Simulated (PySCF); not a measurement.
## Run report: C5H7F3O2, spin–spin coupling calculation

- system: C5H7F3O2, SMILES FC(F)(F)C1OCCCO1
- method: B3LYP/pcSseg-1 H:pcJ-1 F:pcJ-1 indirect spin-spin coupling, non-relativistic, gas phase (PySCF 2.14.0)

The geometry comes from this level: PBE0-D3(BJ)/def2-SVP. Figures and captions count atoms from 1; the log counts them from 0 in places.

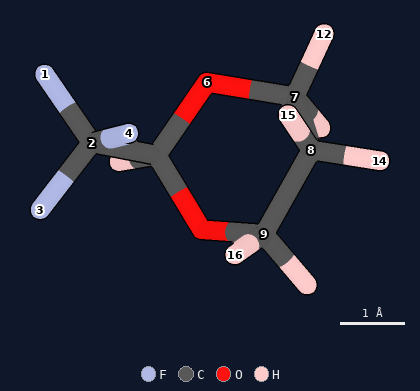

Figure 1. The input geometry (stick view, seen at an oblique angle; atoms are numbered from 1 in the order of the input). Bond lengths as drawn: C–C 1.52 to 1.54 Å, C–F 1.33 to 1.34 Å, C–H 1.10 to 1.11 Å and C–O 1.38 to 1.42 Å.

**The input**
```
{"job": {"xc": "B3LYP", "basis": {"default": "pcSseg-1", "H": "pcJ-1", "F": "pcJ-1"}, "nuclei": ["H", "F", "P", "Si", "B"], "kind": "j"}, "charge": 0, "multiplicity": 1}
F      2.422513     1.570720     0.930754
C      1.922758     0.680680     0.079461
F      2.932424    -0.023440    -0.428364
F      1.348571     1.350276    -0.925842
C      0.933590    -0.250133     0.799182
O     -0.074667     0.541351     1.350787
C     -1.382855     0.204709     0.937269
C     -1.438883     0.129433    -0.575407
C     -0.442356    -0.935160    -1.039976
O      0.481131    -1.269164    -0.009152
H      1.512720    -0.736161     1.606113
H     -2.033635     0.997995     1.329069
H     -1.702640    -0.751424     1.393189
H     -2.456457    -0.108396    -0.920289
H     -1.172104     1.116894    -0.979401
H      0.094695    -0.622481    -1.950521
H     -0.951805    -1.883667    -1.261524
```

The first line tells a small driver script what to run in PySCF; the rest is the geometry in Å.

Run on 1 CPU thread, shared host.

Run as:
```bash
OMP_NUM_THREADS=1 python <driver script> task.json out
```

**What the program printed**
```
coarse grid: 15200 points
cycle   1  E = -644.3447207765  dE =  1.711e+00  |g| = 1.189e+00  |ddm| = 3.372e+00
cycle   2  E = -644.0131468969  dE =  3.316e-01  |g| = 1.892e+00  |ddm| = 1.745e+00
cycle   3  E = -644.5742641563  dE = -5.611e-01  |g| = 8.610e-02  |ddm| = 1.125e+00
cycle   4  E = -644.5753233827  dE = -1.059e-03  |g| = 4.549e-02  |ddm| = 8.657e-02
cycle   5  E = -644.5757597157  dE = -4.363e-04  |g| = 1.252e-02  |ddm| = 3.804e-02
cycle   6  E = -644.5757884667  dE = -2.875e-05  |g| = 3.025e-03  |ddm| = 9.841e-03
cycle   7  E = -644.5757898681  dE = -1.401e-06  |g| = 6.876e-04  |ddm| = 2.295e-03
final grid: 150872 points
cycle   8  E = -644.6826571075  dE = -1.523e-04  |g| = 9.425e-03  |ddm| = 2.649e-02
cycle   9  E = -644.6826408914  dE =  1.622e-05  |g| = 1.362e-02  |ddm| = 1.336e-02
cycle  10  E = -644.6826724317  dE = -3.154e-05  |g| = 8.315e-04  |ddm| = 7.785e-03
cycle  11  E = -644.6826725311  dE = -9.934e-08  |g| = 4.386e-04  |ddm| = 9.756e-04
cycle  12  E = -644.6826725683  dE = -3.721e-08  |g| = 7.127e-05  |ddm| = 3.604e-04
cycle  13  E = -644.6826725690  dE = -7.378e-10  |g| = 2.885e-05  |ddm| = 6.298e-05
```

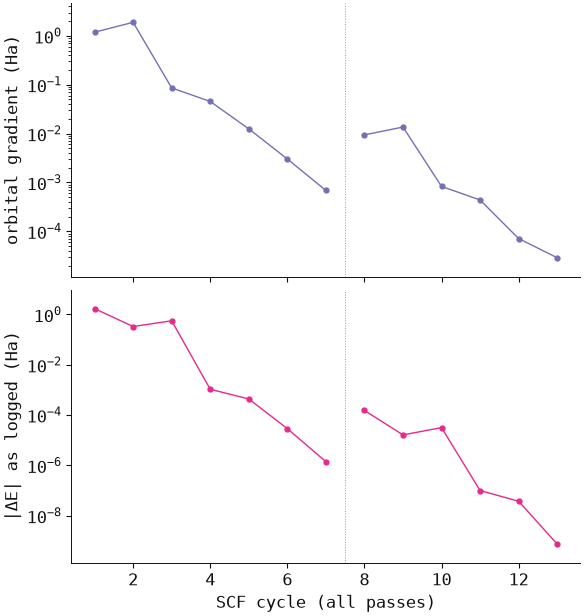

Figure 2. Convergence of the self-consistent field: orbital gradient and size of the energy change against the SCF cycle. The dotted line marks the change from a coarse to the final integration grid. The first 7 cycles use a coarse grid, the final grid takes over at cycle 8, and the field converges after 13 cycles in all.

```
converged SCF energy = -644.6826725690

Indirect spin-spin couplings (Hz)
  i      j    bonds     total        FC       PSO       DSO        SD
  0 F    2 F    2     64.990    34.284   -19.250    -0.241    50.197
  0 F    3 F    2     66.932    37.808   -20.653    -0.066    49.844
  0 F   10 H    3     -1.158    -1.595     0.392     0.617    -0.572
  0 F   12 H    5      0.238     0.382     1.035    -1.142    -0.037
  0 F   13 H    6     -0.189    -0.034     1.070    -1.195    -0.030
  0 F   15 H    5      0.402     0.817     0.734    -1.133    -0.016
  0 F   16 H    5      2.356     2.562     1.251    -1.493     0.035
  2 F    3 F    2     51.113    35.825   -32.115    -0.048    47.451
  2 F   10 H    3     -2.275    -2.681     0.363     0.585    -0.543
  2 F   11 H    5      1.275     1.453     1.171    -1.366     0.017
  2 F   13 H    6     -0.193    -0.068     1.082    -1.168    -0.040
  2 F   15 H    5      0.179    -0.080    -0.263     0.656    -0.134
  2 F   16 H    5     -0.268    -0.146     0.784    -0.858    -0.049
  3 F   10 H    3     19.738    19.885     1.674    -1.895     0.074
  3 F   12 H    5      0.983     1.254     0.924    -1.134    -0.060
  3 F   13 H    6      2.424     2.653     0.325    -0.605     0.052
  3 F   14 H    6      3.397     3.773    -3.029     2.415     0.238
  3 F   15 H    5      5.087     5.454    -2.608     2.070     0.171
  3 F   16 H    5      2.264     2.493     0.707    -0.955     0.020
 10 H   11 H    4     -0.726    -0.463     1.514    -1.777         -
 10 H   12 H    4      0.641     0.742     0.085    -0.186         -
 10 H   13 H    5      0.492     0.791     1.481    -1.780         -
 10 H   14 H    5     -0.300     0.012     1.435    -1.748         -
 10 H   15 H    4     -0.757    -0.452     1.509    -1.813         -
 10 H   16 H    4     -0.826    -0.581     1.442    -1.687         -
 11 H   12 H    2    -12.172   -12.093     1.624    -1.703         -
 11 H   13 H    3      2.154     2.223     0.222    -0.291         -
 11 H   14 H    3      5.533     5.529    -0.154     0.158         -
 11 H   15 H    4      0.819     1.067     1.427    -1.675         -
 11 H   16 H    4     -0.790    -0.545     1.308    -1.552         -
 12 H   13 H    3      2.272     2.282     0.076    -0.086         -
 12 H   14 H    3     14.472    14.856     2.092    -2.476         -
 12 H   15 H    4     -0.769    -0.490     1.437    -1.716         -
 13 H   14 H    2    -14.706   -14.742     1.735    -1.699         -
 13 H   15 H    3      1.447     1.641     0.938    -1.131         -
 13 H   16 H    3     11.456    11.358    -0.512     0.610         -
 14 H   15 H    3     11.112    10.973    -0.896     1.036         -
 14 H   16 H    3     10.904    11.240     1.760    -2.096         -
 15 H   16 H    2    -12.177   -12.121     1.535    -1.591         -
```

**Results in brief**

- outcome: converged
- total energy: −644.682673 hartree
- HOMO: −7.50 eV
- LUMO: 0.90 eV
- dipole moment: 2.95 D
- wall time: 2.8 min
- peak memory: 1.1 GiB

Hardware: one thread of Arm Neoverse V1. The machine was shared with other jobs.
